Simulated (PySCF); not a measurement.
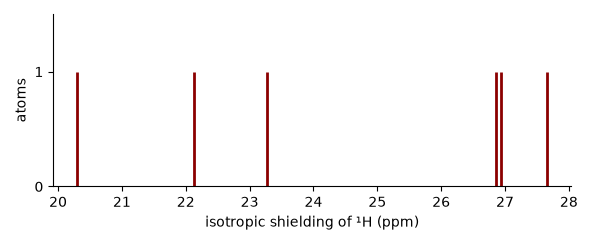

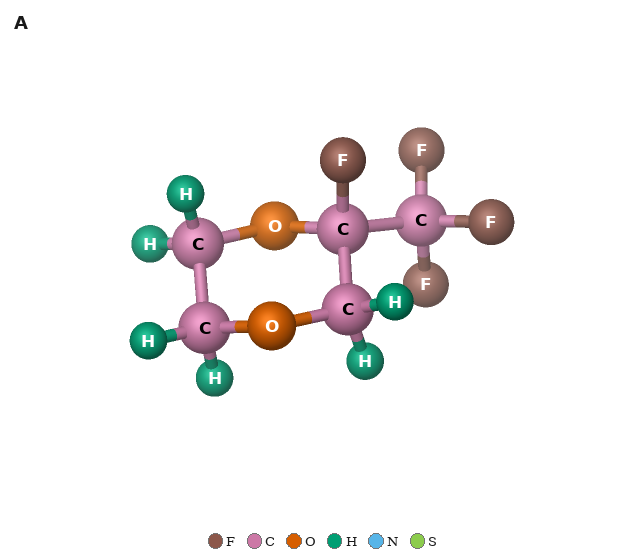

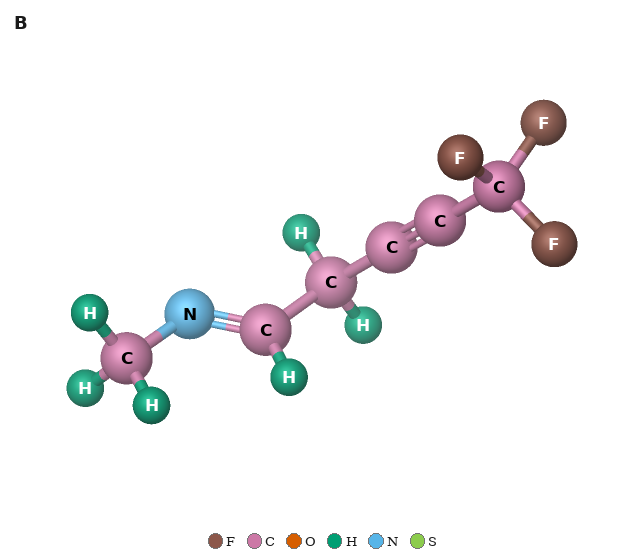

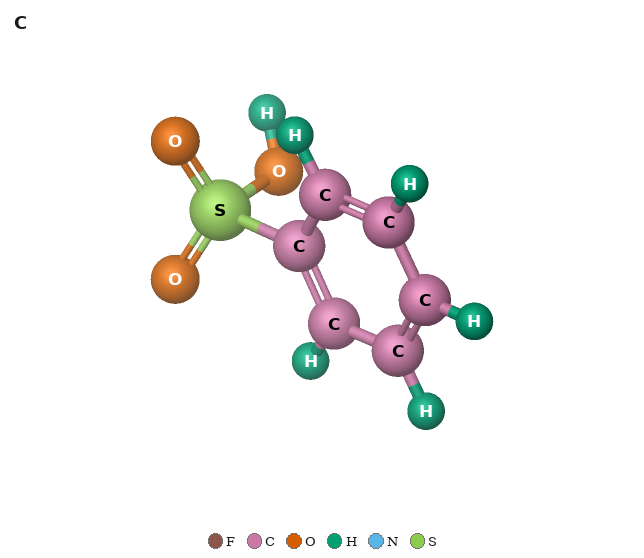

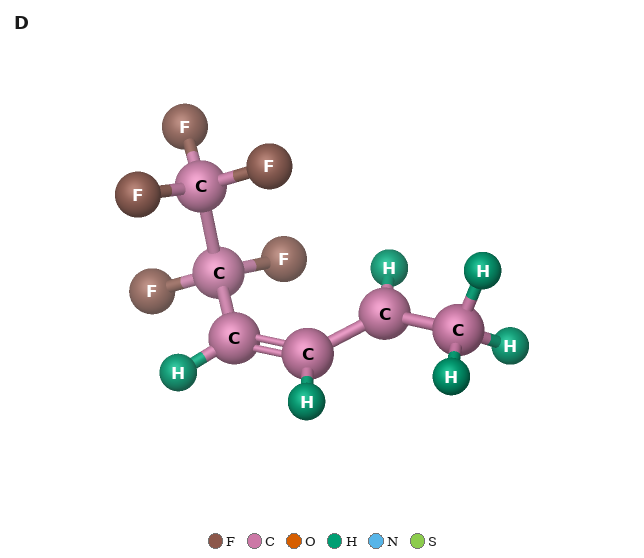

The sticks are computed shieldings of one of the molecules, for one fixed geometry (GFN2-xTB) with near-equal lines merged to their mean. Low shielding means a high chemical shift. Method: GIAO PBE0/pcSseg-1 NMR shielding, non-relativistic, gas phase (PySCF 2.14.0).

Which molecule gives this pattern?

D, `C[CH+]/C=C\C(F)(F)C(F)(F)F`. Its 6 H atoms give lines at 20.29, 22.13, 23.28, 26.87, 26.93, 27.66 ppm.

Time and hardware: 4 timed runs behind this (PBE0/pcSseg-1 NMR shielding; inputs of 16 to 17 atoms) took 32 to 42 s of wall time each, on one thread (processor not recorded).
